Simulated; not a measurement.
# Run report: GeSiH$_{3}$F$_{3}$, geometry relaxation (part 1 of 2)

GeSiH$_{3}$F$_{3}$, computed with RKS PBE/def2-SVP.

The input holds or restrains some coordinates. It belongs to a series of runs on one base structure; here: pulled along the bonds that form and break, towards end B. Figures and captions count atoms from 1; the log counts them from 0 in places.

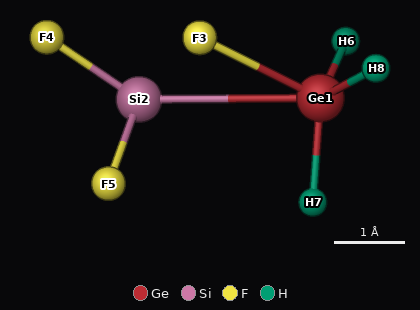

*The structure as given in the input (ball-and-stick view, seen at a tilt; atoms are numbered from 1 in the order of the input). Sticks mark near contacts.*

**Key numbers**

| quantity | value |
| --- | --- |
| outcome | converged under the restraints of the input |
| total energy | −72561.4784 eV |
| mean-field energy | −72561.4784 eV |
| largest force (length of the vector) at the end, held atoms and coordinates included | 0.319 eV/Å |
| hardware | 2 threads of Arm Neoverse V2, 24 GiB of memory available, shared host |
| wall time | 19 s (CPU time 37 s) |
| peak memory | 0.15 GiB |

**Input**
```yaml
crystal:
  periodic: [false, false, false]
  atoms:
    - { symbol: Ge, position_ang: [0.1212, -0.7, 1.0637] }
    - { symbol: Si, position_ang: [-0.7006, 1.0102, -0.8594] }
    - { symbol: F, position_ang: [0.375, -0.6715, -1.0231] }
    - { symbol: F, position_ang: [-0.9496, 0.9826, -2.4509] }
    - { symbol: F, position_ang: [0.6832, 1.8414, -0.9352] }
    - { symbol: H, position_ang: [-1.2956, -1.1175, 1.3301] }
    - { symbol: H, position_ang: [0.6964, 0.5253, 1.7121] }
    - { symbol: H, position_ang: [1.0699, -1.8704, 1.1628] }
basis:
  gaussian: { orbitals: def2-SVP }
hamiltonian:
  xc: pbe
relax:
  f_tol: 0.15
  max_steps: 25
  restrain:
    - { distance: [0, 2], at: 1.77, k: 30.0 }
    - { distance: [0, 1], at: 3.61, k: 30.0 }
    - { distance: [1, 2], at: 2.98, k: 30.0 }
output:
  orbitals: {}
```

Command:
```bash
dft run input.yaml --threads 2 --pin off --max-ram 3072MiB --backend cpu --events-out ev --progress --plain --runs-dir out
```

**What the program printed**
```
The last accepted step is kept in [file] (removed where the run ends without a failure and the disk answers)
Engine: dft, aarch64-unknown-linux-gnu
Functional definition: PBE
  parameter kappa = 0.804
  parameter beta = 0.06672455060314922
  exchange = pbe_x(kappa = kappa, mu = beta*pi^2/3)
  correlation = pbe_c(beta = beta)
1165 factors; their error is unknown
mean field evaluation 1: about -72556.3203 eV, gradient 5.7e1 eV
mean field evaluation 2: about -72529.5806 eV, gradient 1.4e2 eV
mean field evaluation 4: about -72560.9246 eV, gradient 1.1e1 eV
mean field evaluation 8: about -72561.1506 eV, gradient 5.4e-2 eV
mean field evaluation 16: about -72561.0649 eV, gradient 1.5e-5 eV
mean field -72561.06488556 eV, -2666.5699508879 hartree, gradient 1.5e-5 eV, S^2 0.000000; 0 other end points of the search recorded, 0 dependent functions left out
the calculation of the forces begins
reference -72561.06492055 eV, -2666.5699521740 hartree; 38, 38 occupied and 69, 69 virtual orbitals, 1165 factors
relax step   1: F+E_penalty+E_count = -72561.06488556 eV  Δ(F+E_penalty+E_count) = +0.000e0 eV  max|allowed force component| = 1.789e0 eV/Å  E_restraint = 28.35512520 eV  max|allowed force component, restraints' pulls added| = 4.079e1 eV/Å  Δτ_max = 0.0000 Å  (27 SCF iters, accepted)
  distance Ge 0 - F 2 = 2.1024 Å
  distance Ge 0 - Si 1 = 2.7016 Å
  distance Si 1 - F 2 = 2.0030 Å
these checks for a lower state are left out or cut short: starts, cluster_reference, orbital_swaps, neighbouring_geometries, increment
1165 factors; their error is unknown
mean field -72560.85248682 eV, -2666.5621453785 hartree, gradient 2.2e-5 eV, S^2 0.000000; 0 other end points of the search recorded, 0 dependent functions left out
the calculation of the forces begins
reference -72560.85252254 eV, -2666.5621466910 hartree; 38, 38 occupied and 69, 69 virtual orbitals, 1165 factors
relax step   2: F+E_penalty+E_count = -72560.85248682 eV  Δ(F+E_penalty+E_count) = +2.124e-1 eV  max|allowed force component| = 2.479e0 eV/Å  E_restraint = 15.17621451 eV  max|allowed force component, restraints' pulls added| = 2.995e1 eV/Å  Δτ_max = 0.1949 Å  (35 SCF iters, accepted)
  distance Ge 0 - F 2 = 2.0690 Å
  distance Ge 0 - Si 1 = 2.9528 Å
  distance Si 1 - F 2 = 2.2797 Å
these checks for a lower state are left out or cut short: starts, cluster_reference, orbital_swaps, neighbouring_geometries, increment
1165 factors; their error is unknown
mean field evaluation 32: about -72560.7370 eV, gradient 1.1e-5 eV
mean field -72560.73695967 eV, -2666.5578998338 hartree, gradient 1.1e-5 eV, S^2 0.000000; 0 other end points of the search recorded, 0 dependent functions left out
the calculation of the forces begins
reference -72560.73699575 eV, -2666.5579011599 hartree; 38, 38 occupied and 69, 69 virtual orbitals, 1165 factors
relax step   3: F+E_penalty+E_count = -72560.73695967 eV  Δ(F+E_penalty+E_count) = +1.155e-1 eV  max|allowed force component| = 2.557e0 eV/Å  E_restraint = 6.13428801 eV  max|allowed force component, restraints' pulls added| = 1.949e1 eV/Å  Δτ_max = 0.1949 Å  (35 SCF iters, accepted)
  distance Ge 0 - F 2 = 1.9852 Å
  distance Ge 0 - Si 1 = 3.1784 Å
  distance Si 1 - F 2 = 2.5600 Å
these checks for a lower state are left out or cut short: starts, cluster_reference, orbital_swaps, neighbouring_geometries, increment
1165 factors; their error is unknown
mean field -72560.88713637 eV, -2666.5634187259 hartree, gradient 2.6e-5 eV, S^2 0.000000; 0 other end points of the search recorded, 0 dependent functions left out
the calculation of the forces begins
reference -72560.88717272 eV, -2666.5634200617 hartree; 38, 38 occupied and 69, 69 virtual orbitals, 1165 factors
relax step   4: F+E_penalty+E_count = -72560.88713637 eV  Δ(F+E_penalty+E_count) = -1.502e-1 eV  max|allowed force component| = 2.614e0 eV/Å  E_restraint = 1.25239273 eV  max|allowed force component, restraints' pulls added| = 8.693e0 eV/Å  Δτ_max = 0.1949 Å  (34 SCF iters, accepted)
  distance Ge 0 - F 2 = 1.8699 Å
  distance Ge 0 - Si 1 = 3.3911 Å
  distance Si 1 - F 2 = 2.8200 Å
these checks for a lower state are left out or cut short: starts, cluster_reference, orbital_swaps, neighbouring_geometries, increment
1165 factors; their error is unknown
mean field -72561.23634646 eV, -2666.5762519599 hartree, gradient 2.3e-5 eV, S^2 0.000000; 0 other end points of the search recorded, 0 dependent functions left out
the calculation of the forces begins
reference -72561.23638421 eV, -2666.5762533471 hartree; 38, 38 occupied and 69, 69 virtual orbitals, 1165 factors
relax step   5: F+E_penalty+E_count = -72561.23634646 eV  Δ(F+E_penalty+E_count) = -3.492e-1 eV  max|allowed force component| = 1.025e0 eV/Å  E_restraint = 0.00254314 eV  max|allowed force component, restraints' pulls added| = 1.025e0 eV/Å  Δτ_max = 0.1903 Å  (33 SCF iters, accepted)
  distance Ge 0 - F 2 = 1.7695 Å
  distance Ge 0 - Si 1 = 3.5970 Å
  distance Si 1 - F 2 = 2.9796 Å
these checks for a lower state are left out or cut short: starts, cluster_reference, orbital_swaps, neighbouring_geometries, increment
1165 factors; their error is unknown
mean field -72561.41982121 eV, -2666.5829945325 hartree, gradient 9.5e-6 eV, S^2 0.000000; 0 other end points of the search recorded, 0 dependent functions left out
the calculation of the forces begins
reference -72561.41985855 eV, -2666.5829959049 hartree; 38, 38 occupied and 69, 69 virtual orbitals, 1165 factors
relax step   6: F+E_penalty+E_count = -72561.41982121 eV  Δ(F+E_penalty+E_count) = -1.835e-1 eV  max|allowed force component| = 5.387e-1 eV/Å  E_restraint = 0.00342241 eV  max|allowed force component, restraints' pulls added| = 4.410e-1 eV/Å  Δτ_max = 0.1946 Å  (34 SCF iters, accepted)
  distance Ge 0 - F 2 = 1.7742 Å
  distance Ge 0 - Si 1 = 3.6175 Å
  distance Si 1 - F 2 = 2.9676 Å
these checks for a lower state are left out or cut short: starts, cluster_reference, orbital_swaps, neighbouring_geometries, increment
1165 factors; their error is unknown
mean field evaluation 64: about -72561.4730 eV, gradient 9.1e-6 eV
mean field -72561.47298916 eV, -2666.5849484186 hartree, gradient 9.1e-6 eV, S^2 0.000000; 0 other end points of the search recorded, 0 dependent functions left out
the calculation of the forces begins
reference -72561.47302694 eV, -2666.5849498072 hartree; 38, 38 occupied and 69, 69 virtual orbitals, 1165 factors
relax step   7: F+E_penalty+E_count = -72561.47298916 eV  Δ(F+E_penalty+E_count) = -5.317e-2 eV  max|allowed force component| = 2.572e-1 eV/Å  E_restraint = 0.00177173 eV  max|allowed force component, restraints' pulls added| = 1.318e-1 eV/Å  Δτ_max = 0.2000 Å  (34 SCF iters, accepted)
  distance Ge 0 - F 2 = 1.7735 Å
  distance Ge 0 - Si 1 = 3.6150 Å
  distance Si 1 - F 2 = 2.9710 Å
these checks for a lower state are left out or cut short: starts, cluster_reference, orbital_swaps, neighbouring_geometries, increment
1165 factors; their error is unknown
mean field -72561.47278151 eV, -2666.5849407879 hartree, gradient 1.0e-5 eV, S^2 0.000000; 0 other end points of the search recorded, 0 dependent functions left out
the calculation of the forces begins
reference -72561.47281922 eV, -2666.5849421735 hartree; 38, 38 occupied and 69, 69 virtual orbitals, 1165 factors
relax step   8: F+E_penalty+E_count = -72561.47278151 eV  Δ(F+E_penalty+E_count) = +2.076e-4 eV  max|allowed force component| = 3.499e-1 eV/Å  E_restraint = 0.00174180 eV  max|allowed force component, restraints' pulls added| = 3.499e-1 eV/Å  Δτ_max = 0.1651 Å  (34 SCF iters, rejected (line search))
  distance Ge 0 - F 2 = 1.7757 Å
  distance Ge 0 - Si 1 = 3.6151 Å
  distance Si 1 - F 2 = 2.9724 Å
these checks for a lower state are left out or cut short: starts, cluster_reference, orbital_swaps, neighbouring_geometries, increment
1165 factors; their error is unknown
mean field -72561.47836203 eV, -2666.5851458680 hartree, gradient 2.2e-5 eV, S^2 0.000000; 0 other end points of the search recorded, 0 dependent functions left out
the calculation of the forces begins
reference -72561.47839980 eV, -2666.5851472561 hartree; 38, 38 occupied and 69, 69 virtual orbitals, 1165 factors
relax step   9: F+E_penalty+E_count = -72561.47836203 eV  Δ(F+E_penalty+E_count) = -5.373e-3 eV  max|allowed force component| = 2.453e-1 eV/Å  E_restraint = 0.00205322 eV  max|allowed force component, restraints' pulls added| = 1.255e-1 eV/Å  Δτ_max = 0.0809 Å  (28 SCF iters, accepted)
  distance Ge 0 - F 2 = 1.7736 Å
  distance Ge 0 - Si 1 = 3.6134 Å
  distance Si 1 - F 2 = 2.9694 Å
1165 factors; their error is unknown
mean field evaluation 96: about -72561.4784 eV, gradient 2.5e-3 eV
```

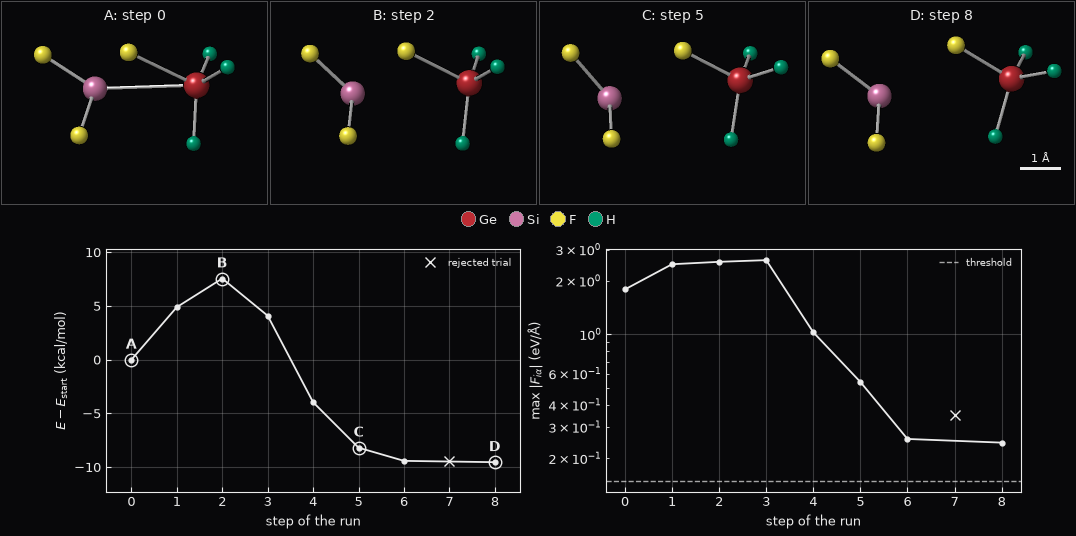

*Frames of the restrained relaxation (ball-and-stick view, seen at a tilt) above the curves, on which the letters mark them (the first geometry is step 0 here and step 1 in the log).*

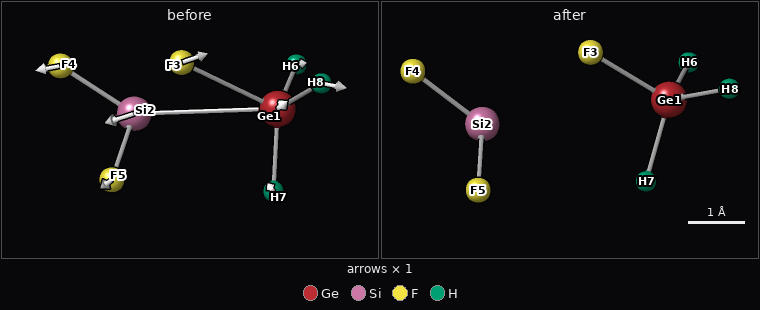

*Before (left) and after (right) the restrained relaxation, at one scale (ball-and-stick view, seen at a tilt). The white arrows give the displacements, at true length.*

Over 8 geometry steps the energy falls by 9.53 kcal/mol. Largest force component: 1.8 eV/Å at the start, 0.25 eV/Å at the end. The line search rejected the trial step at point 7 (counted from 0) and went back. The largest move after the best rigid fit is that of Si2, 0.66 Å. Largest moves by element: Si 0.66 Å, F 0.55 Å, H 0.52 Å, Ge 0.33 Å. Distances before and after: Ge1–Si2 2.702 → 3.613 Å, Ge1–F3 2.102 → 1.774 Å, Ge1–H6 1.501 → 1.547 Å, Ge1–H8 1.510 → 1.547 Å. Among the angles that change: F3–Ge1–H8 90.0° → 105.1°, H6–Ge1–H7 120.8° → 113.0°, F4–Si2–F5 95.4° → 101.1°. (Atoms are counted from 1 in the order of the input.)
